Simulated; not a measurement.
Run report: LuSI, single-point calculation

LuSI (slab, 3 atoms in the cell), computed with DFT, PBE, dispersion d3bj, plane waves, PAW, no spin polarisation.

The run did not end well. Figures and captions count atoms from 1; the log counts them from 0 in places.

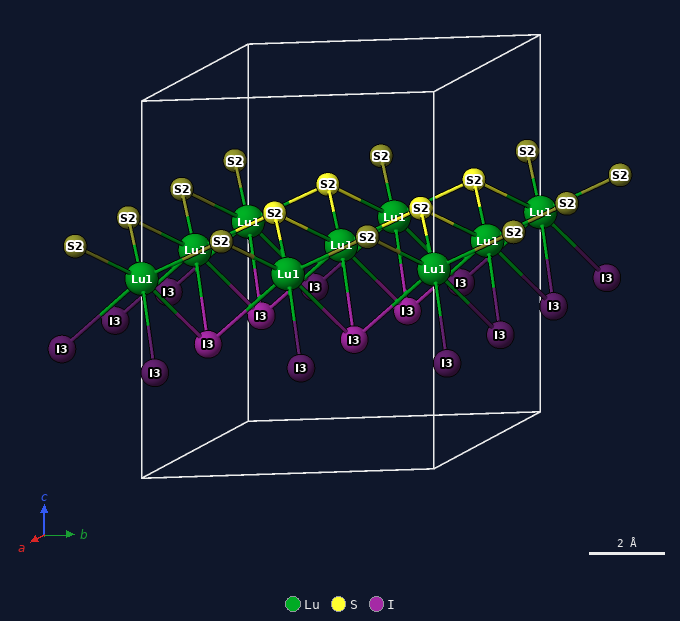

Figure 1. The structure (ball-and-stick view of the 2 × 2 repeat of the cell, with the vacuum cut short, seen slightly off an axis; neighbours outside the cell are drawn fainter; atoms are numbered from 1 in the order of the input).

**Outcome**

- outcome: not converged
- hardware: 2 threads of Arm Neoverse V1, 24 GiB of memory available, shared host
- wall time: 4.2 s (CPU time 8.1 s)
- peak memory: 0.56 GiB

The input was spoiled on purpose: too few SCF iterations. The cap is below what the field needs. The run did not converge: “did not converge after 1 iterations: dr2 = 1.02e-2 (threshold 1.00e-7), under the density mixer `msr1`, which `scf.mixing.algorithm: auto` chose by the deck's other keys (type `scf.mixing.algorithm: msr1` to keep it) …” Its last values are not results.

**Input file**
```yaml
crystal:
  lattice:
    - [3.9453344995, 0.0, 0.0]
    - [-1.9726672497, 3.416759903, 0.0]
    - [0.0, 0.0, 32.0]
  atoms:
    - { symbol: Lu, position: [0.0, 0.0, 0.5094224395] }
    - { symbol: S, position: [0.3333333333, 0.6666666667, 0.5465472965] }
    - { symbol: I, position: [0.6666666667, 0.3333333333, 0.4440302639] }
  periodic: [true, true, false]
basis:
  ecutwfc: 420
kpoints:
  mp_grid: { grid: [9, 9, 1] }
hamiltonian:
  xc: pbe
  dispersion: d3bj
scf:
  occupations: { method: gaussian, width: 0.02 }
  max_iter: 1
output:
  forces: true
  eigenvalues: true
  stress: true
```

Run as:
```bash
dft run input.yaml --threads 2 --pin off --max-ram 5632MiB --backend cpu --events-out ev --progress --plain --runs-dir out
```

**The program's output**
```
Engine: dft, aarch64-unknown-linux-gnu
Pseudopotentials: kind: paw
Pseudopotential: Lu, paw, valence charge 25, recommended cutoff 420 eV (normal), Lu.paw
Pseudopotential: S, paw, valence charge 6, recommended cutoff 420 eV (normal), S.paw
Pseudopotential: I, paw, valence charge 17, recommended cutoff 420 eV (normal), I.paw
Functional definition: PBE
  parameter kappa = 0.804
  parameter beta = 0.06672455060314922
  exchange = pbe_x(kappa = kappa, mu = beta*pi^2/3)
  correlation = pbe_c(beta = beta)
Crystal: 3 atoms, lattice volume = 431.368 Å³
Basis set: ecut = 420 eV, 8531 PW (Γ), exchange–correlation on 54×54×432 points (8 copies of the dense FFT grid, shifted against one another)
Bands: 29, of which v1, the nominal top of the filled ones, is band 24 counted from 1 (23 counted from 0)
Symmetry: 6 space group operations
Space group: P3m1 (ITA 156), of the structure as read, at distance tolerance 7.6e-5 Å
k-points: 12 of 81 (time reversal used)
Non-local potential: Lu, projectors of the file, l = 0: 3, l = 1: 2, l = 2: 2, l = 3: 3
Non-local potential: S, projectors of the file, l = 0: 2, l = 1: 2, l = 2: 2
Non-local potential: I, projectors of the file, l = 0: 2, l = 1: 2, l = 2: 2, l = 3: 2
PAW form: soft (Blöchl's): semilocal exchange-correlation on the pseudo side does not see the compensation charge
PAW one-centre angular grid: Lu, 590 points (default); XC on 64 Gauss nodes
PAW one-centre angular grid: S, 110 points (default); XC on 64 Gauss nodes
PAW one-centre angular grid: I, 590 points (default); XC on 64 Gauss nodes
Initial density: superposition of atomic densities (neutral atoms: chi_scale 0, normalization atom), corrected by the library's trained network
Initial wavefunctions: pseudopotential atomic-orbital guess
Functional: x = pbe(κ = 0.804, μ = 0.2195149727645171), c = pbe(β = 0.06672455060314922)
SCF iter   1: F=—  HF=-23153.082889 eV  |F-HF|=—  |Δ(HF+E_count)|=         —  Δρ=8.25e-4  dr2=1.02e-2  ethr=1.77e-3  ⟨swp⟩=10.9  Hψ=5599  notcnv=0
preconditioner: auto → Resta (q_TF=auto, 1.892 Å⁻¹)  ε∞=2.2  [insulator: Δε(μ)=2.848 eV  Ē_g=8.854 eV  σ=0.020 eV  W_gap=1.00  n_scr=48 (ndim 8)  ℏωp=9.8 eV  f_vac=0.781  D(μ)=0.00/eV (n_scr^D=0)  ε∞_Penn≈2.2  vacuum switching on, ρ_ref=5.7e-3 e/Å³]
Error: did not converge after 1 iterations: dr2 = 1.02e-2 (threshold 1.00e-7), under the density mixer `msr1`, which `scf.mixing.algorithm: auto` chose by the deck's other keys (type `scf.mixing.algorithm: msr1` to keep it); raise `scf.max_iter`, which need not help a stalled SCF, or adjust the mixing (`scf.mixing`) or, under a smearing, its width (`scf.occupations.width`, in either direction: another width is another result); this SCF holds its density and magnetisation to the symmetry operations that it keeps, and cannot end on a state that breaks one of them: if the state sought breaks one, re-run with `crystal.symmetry.detect: false`, without `crystal.symmetry.time_reversal: true`, on a non-collinear deck whose state breaks time reversal, with `crystal.symmetry.time_reversal: false` beside it (there exact exchange or a DFT+U term alone can polarise the run; a magnetic state wants starting moments), where the deck allows it (that run may end on another state, and need not converge either); this run sums exchange and correlation on more points than the dense box has (`basis.xc_grid`), where a deck that converges on the dense box may not converge: try another level (where the key is left out runs that use forces, runs that use the stress, dielectric runs by a finite field, finite-displacement phonons, runs of phonons.displacement_patterns under a GGA or a meta-GGA, phonons by method: dfpt, dielectric runs by the response, runs on support functions, runs on PAW files under a meta-GGA or a hybrid on one, runs at kind: all_electron or under a hybrid on a GGA, runs under a text's formulas of a gradient, and runs on PAW files that evaluate rPW86 or Becke's exchange or LYP's correlation can take a finer level, which can go by the root key accuracy; a number is taken as typed), or, where it is served, `1`, the dense box, on which forces and the stress change with where the atoms sit on the grid; a lower level also moves a field's Born charges, by the response (dielectric, § Limitations, in the input reference) or by a finite field; under a meta-GGA, try another mixer (`scf.mixing.algorithm: anderson` or `broyden`); mind that the stability of the state on which such a run converges can go unchecked at the default of `scf.lower_state_search`; see `basis.xc_grid`, Limitations — the other mixer that `auto` picks from is left to try (`scf.mixing.algorithm: broyden`); it can need more iterations, either can converge an SCF that the other leaves open, and the two can end on different states; the input reference at `scf.mixing.algorithm` says more, and from which start to try it
```
